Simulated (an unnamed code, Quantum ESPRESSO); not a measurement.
# 1T-PdS2, 1 layer: simulated STM images, part 3 of 4

Wanted: constant-height and constant-current maps of 1T-PdS2, 1 layer.

Quantum ESPRESSO 7.5; plane-wave DFT, PBE, GBRV ultrasoft pseudopotentials; geometry and cross-check by the unnamed code with PAW datasets.

So far. Step 2 (Relaxation with the unnamed code): The relaxation lowers the energy by 88 meV an atom. Step 4 (Electrostatic potential): The vacuum is flat to 0.1 meV/Å, so its level is well defined. Inside the slab the curve depends on the local part of the pseudopotentials; only the vacuum level has a meaning of its own.

## Step 6: Image for the window -1 to 0 eV

Level of this step: Tersoff-Hamann image from the integrated local DOS; plane-wave DFT, PBE, GBRV ultrasoft pseudopotentials (Quantum ESPRESSO).

plot_num = 10 sums |ψ|² between emin and emax. In the Tersoff-Hamann picture the current is taken as proportional to this sum, best at low bias; filled states show at negative sample bias.

Input file ildos0.in:

```
&inputpp
  prefix = 'nscf'
  outdir = './out'
  filplot = 'ildos0.dat'
  plot_num = 10
  emin = -2.5225
  emax = -1.5225
/
```

The run is started by

```
$ OMP_NUM_THREADS=1 mpirun -n 2 pp.x -in ildos0.in > ildos0.out
```

Numbers of over 12 decimals in the logs are rounded to 6 here.

Output:

```text
[banner, memory and clock lines left out]
Program POST-PROC v.7.5 starts

          URL

     ./out/nscf.save/

     IMPORTANT: XC functional enforced from input :
     Exchange-correlation= PBE
                           (   1   4   3   4   0   0   0)
     Any further DFT definition will be discarded
     Please, verify this is what you really want

     negative rho (up, down):  8.427E-02 0.000E+00

     Calling punch_plot, plot_num =  10
     Writing data to file  ildos0.dat
     Message from routine chdens:
     namelist plot not found or invalid, exiting
```

Read from the output:

```
corrugation, -1 to 0 eV, current set at 2.5 Å                                   : 0.5696 Å
corrugation, -1 to 0 eV, current set at 3.5 Å                                   : 0.2258 Å
decay constant κ of the states from -1 to 0 eV (the density falls as exp(−2κz)) : 1.308 Å⁻¹
```

Window -1 to 0 eV. Planar mean of the window's density against height over the top atom:

```
height over the top atom (Å)  planar mean of the window's density (e/Å³)
                        1.50                                     0.00408
                        1.70                                     0.00246
                        1.90                                     0.00149
                        2.10                                      9.0e-4
                        2.30                                      5.4e-4
                        2.50                                      3.2e-4
                        2.70                                      1.9e-4
                        2.90                                      1.2e-4
                        3.10                                      6.9e-5
                        3.30                                      4.1e-5
                        3.50                                      2.4e-5
                        3.70                                      1.4e-5
                        3.90                                      8.4e-6
                        4.10                                      4.9e-6
                        4.30                                      2.9e-6
                        4.50                                      1.7e-6
                        4.70                                      9.7e-7
                        4.90                                      5.6e-7
```

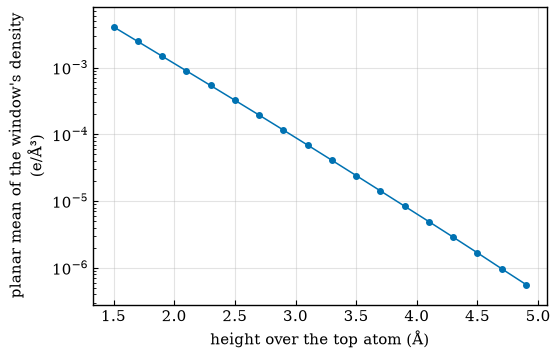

Planar mean of the window's density against height over the top atom.

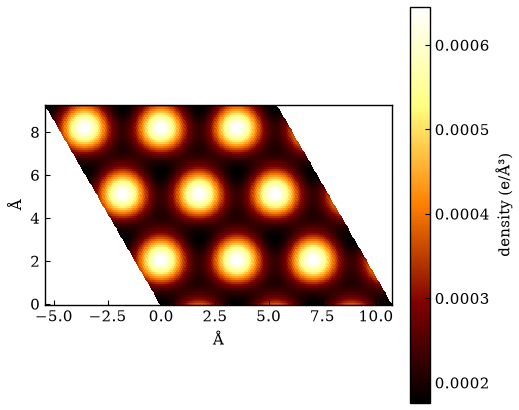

Density over a1 and a2. Window -1 to 0 eV about the Fermi level; constant height, 2.5 Å over the top atom. The cell is repeated, with its origin at the lower left corner.

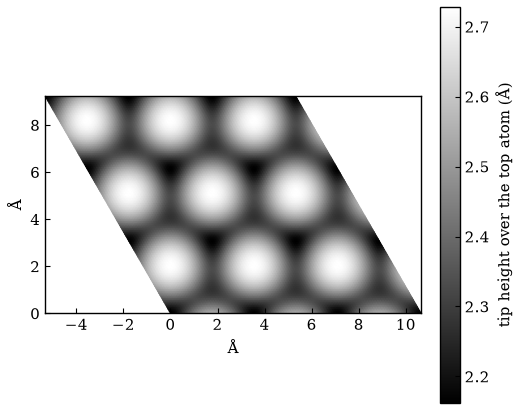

Tip height over the top atom over a1 and a2. Window -1 to 0 eV about the Fermi level; constant current, set by the mean density at 2.5 Å. The cell is repeated, with its origin at the lower left corner.

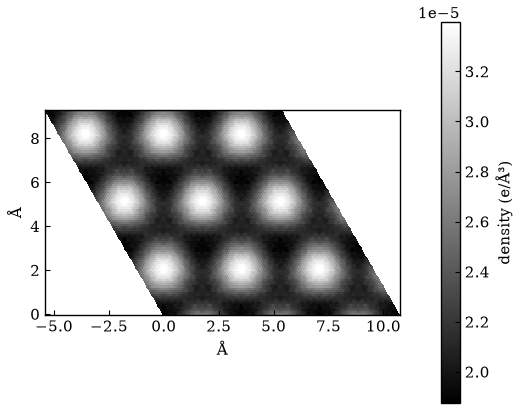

Density over a1 and a2. Window -1 to 0 eV about the Fermi level; constant height, 3.5 Å over the top atom. The cell is repeated, with its origin at the lower left corner.

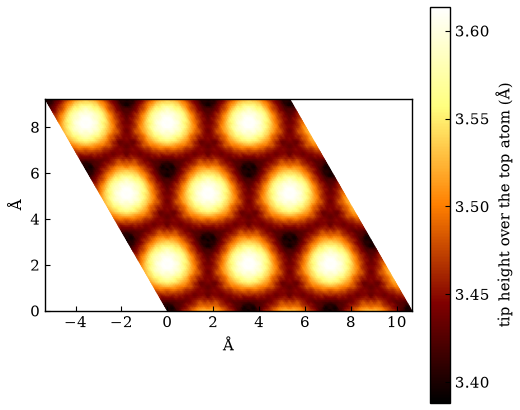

Tip height over the top atom over a1 and a2. Window -1 to 0 eV about the Fermi level; constant current, set by the mean density at 3.5 Å. The cell is repeated, with its origin at the lower left corner.

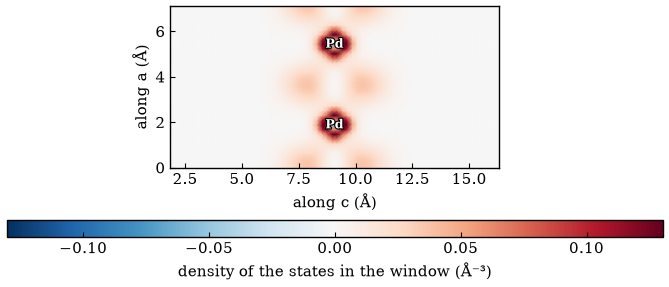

Density of the states in the window in the ca plane at fractional y = 0.000, with atoms of Pd within 0.2 Å of it. The map starts off the cell's origin, so that atoms lie inside it. The far vacuum is left out of the map.

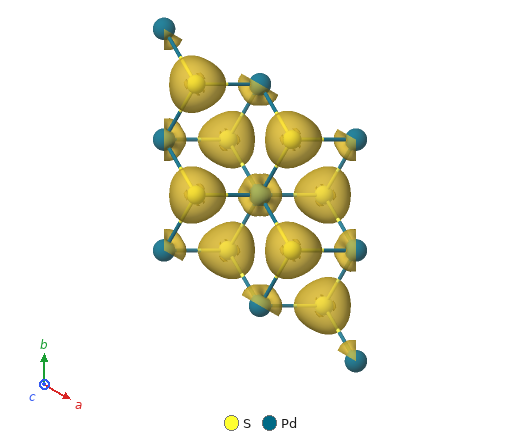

Surface of density of the states in the window = 0.062 Å⁻³, which holds about 50 % of the integral of its size. 2×2×1 cells are drawn.

Shared out to the nearest atoms, the density of the states in the window (by size) has 82 % on S; its largest share on one atom is 41 % (S3), and it takes 2 of the 3 atoms to pass 80 %.

## Step 7: Image for the window 0 to 1 eV

Input file ildos1.in:

```
&inputpp
  prefix = 'nscf'
  outdir = './out'
  filplot = 'ildos1.dat'
  plot_num = 10
  emin = -1.5225
  emax = -0.5225
/
```

The run is started by

```
$ OMP_NUM_THREADS=1 mpirun -n 2 pp.x -in ildos1.in > ildos1.out
```

Read from the output:

```
corrugation, 0 to 1 eV, current set at 2.5 Å                                   : 0.3051 Å
corrugation, 0 to 1 eV, current set at 3.5 Å                                   : 0.1689 Å
decay constant κ of the states from 0 to 1 eV (the density falls as exp(−2κz)) : 1.231 Å⁻¹
```

Window 0 to 1 eV. The planar mean of the window's density by height over the top atom:

```
height over the top atom (Å)  planar mean of the window's density (e/Å³)
                        1.50                                     0.00300
                        1.70                                     0.00191
                        1.90                                     0.00121
                        2.10                                      7.6e-4
                        2.30                                      4.8e-4
                        2.50                                      3.0e-4
                        2.70                                      1.8e-4
                        2.90                                      1.1e-4
                        3.10                                      6.9e-5
                        3.30                                      4.2e-5
                        3.50                                      2.6e-5
                        3.70                                      1.6e-5
                        3.90                                      9.5e-6
                        4.10                                      5.7e-6
                        4.30                                      3.5e-6
                        4.50                                      2.1e-6
                        4.70                                      1.3e-6
                        4.90                                      7.8e-7
```

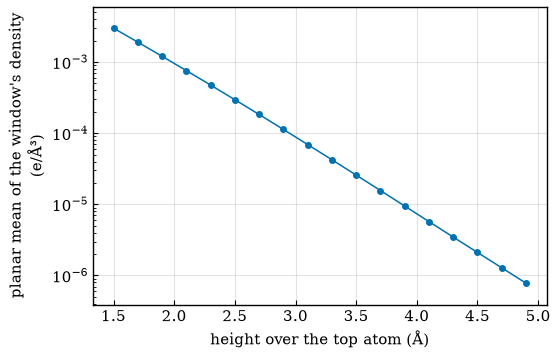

Planar mean of the window's density, plotted against height over the top atom.

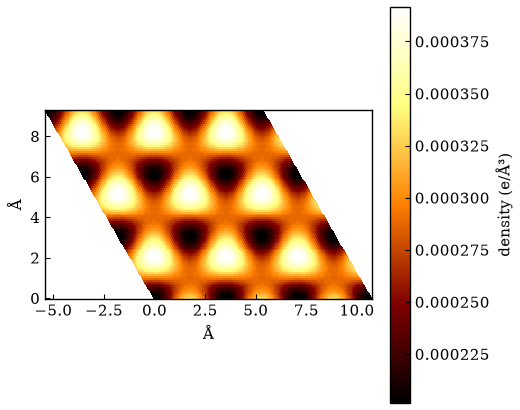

Density over a1 and a2. Window 0 to 1 eV about the Fermi level; constant height, 2.5 Å over the top atom. The cell is repeated, with its origin at the lower left corner.

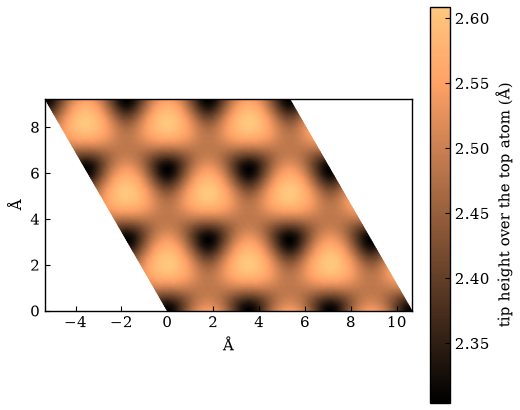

Tip height over the top atom over a1 and a2. Window 0 to 1 eV about the Fermi level; constant current, set by the mean density at 2.5 Å. The cell is repeated, with its origin at the lower left corner.

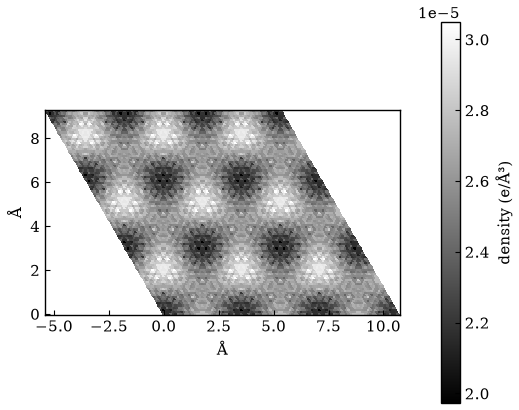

Density over a1 and a2. Window 0 to 1 eV about the Fermi level; constant height, 3.5 Å over the top atom. The cell is repeated, with its origin at the lower left corner.

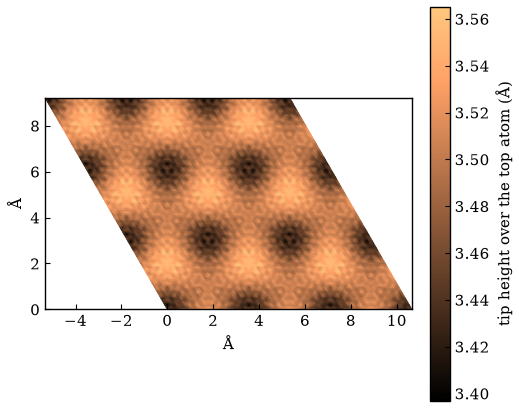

Tip height over the top atom over a1 and a2. Window 0 to 1 eV about the Fermi level; constant current, set by the mean density at 3.5 Å. The cell is repeated, with its origin at the lower left corner.

## Step 8: States from -0.3 to 0 eV

Input file ildos2.in:

```
&inputpp
  prefix = 'nscf'
  outdir = './out'
  filplot = 'ildos2.dat'
  plot_num = 10
  emin = -1.8225
  emax = -1.5225
/
```

The run is started by

```
$ OMP_NUM_THREADS=1 mpirun -n 2 pp.x -in ildos2.in > ildos2.out
```

Window -0.3 to 0 eV. The planar mean of the window's density stays at 0 e/Å³ for height over the top atom from 1.5 to 4.9 Å.

The density is 0 e/Å³ all over the map of a1 and a2.

## Step 9: Image for the window 0 to 2.2 eV

Input file ildos3.in:

```
&inputpp
  prefix = 'nscf'
  outdir = './out'
  filplot = 'ildos3.dat'
  plot_num = 10
  emin = -1.5225
  emax = 0.6775
/
```

The run is started by

```
$ OMP_NUM_THREADS=1 mpirun -n 2 pp.x -in ildos3.in > ildos3.out
```

Numbers from this step:

```
corrugation, 0 to 2.2 eV, current set at 2.5 Å                                   : 0.4206 Å
corrugation, 0 to 2.2 eV, current set at 3.5 Å                                   : 0.2544 Å
decay constant κ of the states from 0 to 2.2 eV (the density falls as exp(−2κz)) : 1.273 Å⁻¹
```

Window 0 to 2.2 eV. The planar mean of the window's density by height over the top atom:

```
height over the top atom (Å)  planar mean of the window's density (e/Å³)
                        1.50                                     0.00770
                        1.70                                     0.00468
                        1.90                                     0.00284
                        2.10                                     0.00172
                        2.30                                     0.00104
                        2.50                                      6.3e-4
                        2.70                                      3.8e-4
                        2.90                                      2.3e-4
                        3.10                                      1.4e-4
                        3.30                                      8.4e-5
                        3.50                                      5.0e-5
                        3.70                                      3.0e-5
                        3.90                                      1.8e-5
                        4.10                                      1.1e-5
                        4.30                                      6.4e-6
                        4.50                                      3.9e-6
                        4.70                                      2.4e-6
                        4.90                                      1.4e-6
```

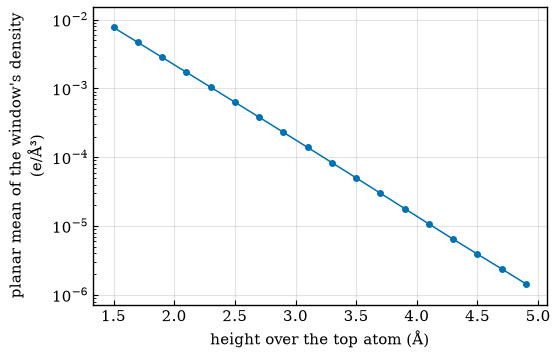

Planar mean of the window's density against height over the top atom.

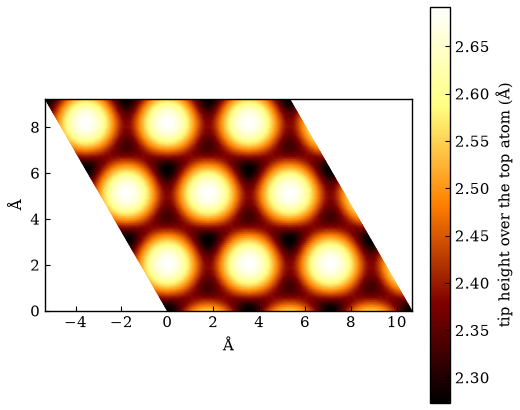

Tip height over the top atom over a1 and a2. Window 0 to 2.2 eV about the Fermi level; constant current, set by the mean density at 2.5 Å. The cell is repeated, with its origin at the lower left corner.

## Step 10: Cross-check with the unnamed code

A second code with its own PAW datasets, on the same atoms.

Level of this step: plane-wave DFT, PBE, unnamed-code PAW (unnamed code).

Input file input.yaml:

```yaml
crystal:
  lattice:
    - [3.55, 0.0, 0.0]
    - [-1.775, 3.0743901834, 0.0]
    - [0.0, 0.0, 18.1782632225]
  atoms:
    - { symbol: S, position: [0.6666666667, 0.3333333333, 0.4316704275] }
    - { symbol: Pd, position: [0.0, 0.0, 0.5] }
    - { symbol: S, position: [0.3333333333, 0.6666666667, 0.5683295725] }
kpoints:
  mp_grid: { grid: [24, 24, 1] }
hamiltonian:
  xc: pbe
scf:
  occupations: { method: fermi_dirac, width: 0.05 }
  convergence: { dr2_threshold: 1.0e-08 }
output:
  band_densities:
    - { e_range: [-1.0, 0.0] }
    - { e_range: [0.0, 1.0] }
    - { e_range: [-0.3, 0.0] }
    - { e_range: [0.0, 2.2] }
  write_potential: true
  write_density: true
  volumetric_format: npy
```

The run is started by

```
$ dft run input.yaml --threads 2 --pin off --max-ram 4096MiB --backend cpu --events-out ev --progress --plain --runs-dir out
```

Output:

```text
[...]
Crystal: 3 atoms, lattice volume = 198.399 Å³
Basis set: ecut = 420 eV, 3835 PW (Γ)
Bands: 19, of which v1, the nominal top of the filled ones, is band 15 counted from 1 (14 counted from 0)
Symmetry: 12 space group operations
[...]
k-points: 61 of 576
[...]
SCF iter   1: F=—  HF=-8777.510548 eV  |F-HF|=—  |Δ(HF+E_count)|=         —  Δρ=1.71e-3  dr2=4.25e-3  ethr=1.77e-3  ⟨swp⟩=8.7  Hψ=7564  notcnv=0
[...]
SCF iter   8: F=-8777.510844 eV  HF=-8777.510844 eV  |F-HF|=2.32e-9  |Δ(HF+E_count)|=   9.13e-9  Δρ=1.16e-6  dr2=4.01e-9  ethr=3.33e-11  ⟨swp⟩=4.1  Hψ=4252  notcnv=0
SCF 1 converged in 8 iterations: F = -8777.510844 eV  dr2 = 4.01e-9
[...]
NSCF: frozen V_eff on 61 k-points
WARN: The output density's exchange-correlation potential varies sharply where the density is thin. Do not read a vacuum level from v_tot or v_xc, or from such a field of the output density. On a cell that repeats whose density bears no net charge and no dipole along the vacuum's axis use v_es (v_loc + v_h of the components); under efield.dipole_correction with no amplitude use v_es + v_field, which holds any externa [...]
SCF converged after 8 iterations
Free energy (F): -8777.510844 eV
[...]
Internal energy: -8777.510843 eV  (E = F + TS)
E sigma→0 (E₀):  -8777.510844 eV
Entropy (-TS):   -0.000001 eV (-0.000 meV/atom)
Fermi energy:    -1.438850 eV
[...]
--- Band table (eV; the first three rows and the last of 61) ---
  k-point 0: bands = [... 11 lower, -2.9899, -2.6160, -2.0914, -2.0914, 0.4782, 0.4782, 3.5282, 3.8720]
  k-point 1: bands = [... 11 lower, -3.0366, -2.5842, -2.1134, -2.0920, 0.3802, 0.4547, 3.5696, 3.9061]
  k-point 2: bands = [... 11 lower, -3.1704, -2.4958, -2.1696, -2.0987, 0.1201, 0.3917, 3.6862, 3.9957]
  k-point 60: bands = [... 11 lower, -4.6541, -4.1219, -3.1164, -3.1164, -0.5021, -0.5021, 5.6992, 6.9279]
--- Band densities, each state counted as filled ---
  window                                       electrons  max residual (eV)  cut levels
  e_range: [-1, 0]                              1.527778             2.0e-5           0
  e_range: [0, 1]                               1.263889             3.6e-4           0
  e_range: [-0.3, 0]                            0.000000                  -           0
  e_range: [0, 2.2]                             4.000000             2.0e-6           0
```

Run time: 10 s. Hardware: 2 threads; peak memory 0.55 GiB; 20 s of CPU time.

This step gave:

```
free energy                                                                      : -8777.5108 eV
Fermi energy                                                                     : -1.439 eV
corrugation, -1 to 0 eV, current set at 2.5 Å                                    : 0.5671 Å
corrugation, -1 to 0 eV, current set at 3.5 Å                                    : 0.2195 Å
decay constant κ of the states from -1 to 0 eV (the density falls as exp(−2κz))  : 1.335 Å⁻¹
apparent barrier height (κ/0.512)², -1 to 0 eV                                   : 6.788 eV
corrugation, 0 to 1 eV, current set at 2.5 Å                                     : 0.2988 Å
corrugation, 0 to 1 eV, current set at 3.5 Å                                     : 0.1203 Å
decay constant κ of the states from 0 to 1 eV (the density falls as exp(−2κz))   : 1.255 Å⁻¹
apparent barrier height (κ/0.512)², 0 to 1 eV                                    : 6.003 eV
corrugation, 0 to 2.2 eV, current set at 2.5 Å                                   : 0.4208 Å
corrugation, 0 to 2.2 eV, current set at 3.5 Å                                   : 0.2110 Å
decay constant κ of the states from 0 to 2.2 eV (the density falls as exp(−2κz)) : 1.282 Å⁻¹
apparent barrier height (κ/0.512)², 0 to 2.2 eV                                  : 6.259 eV
```

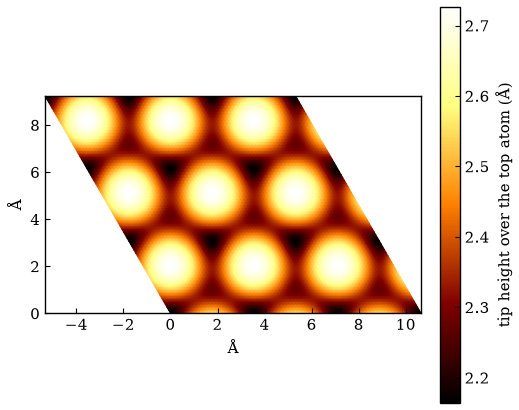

Tip height over the top atom over a1 and a2. Window -1 to 0 eV about the Fermi level; constant current, set by the mean density at 2.5 Å. The cell is repeated, with its origin at the lower left corner.

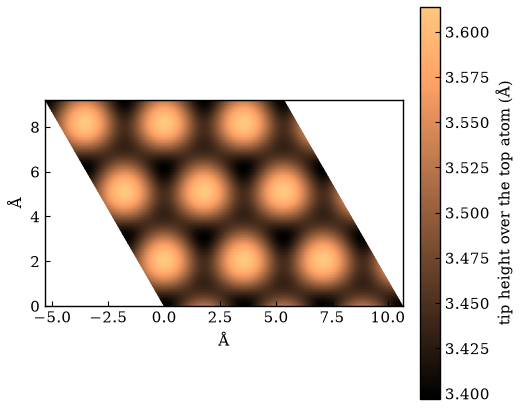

Tip height over the top atom over a1 and a2. Window -1 to 0 eV about the Fermi level; constant current, set by the mean density at 3.5 Å. The cell is repeated, with its origin at the lower left corner.

(Part 3 of 4 ends here.)

[Logs are printed without paths, hosts, clocks, repeated set-up lines and the standing remarks that a program may print on its own settings, such as how far it seeks lower states.]

[Hosts, paths, dates, database ids (printed as entryN), source tags and the programs' standing remarks are cut or masked in the printed files.]

[Maps of the electrostatic potential energy from the unnamed code leave out the sawtooth potential of an applied field or a dipole correction, so their vacuum need not be flat; planar profiles and work functions include it.]
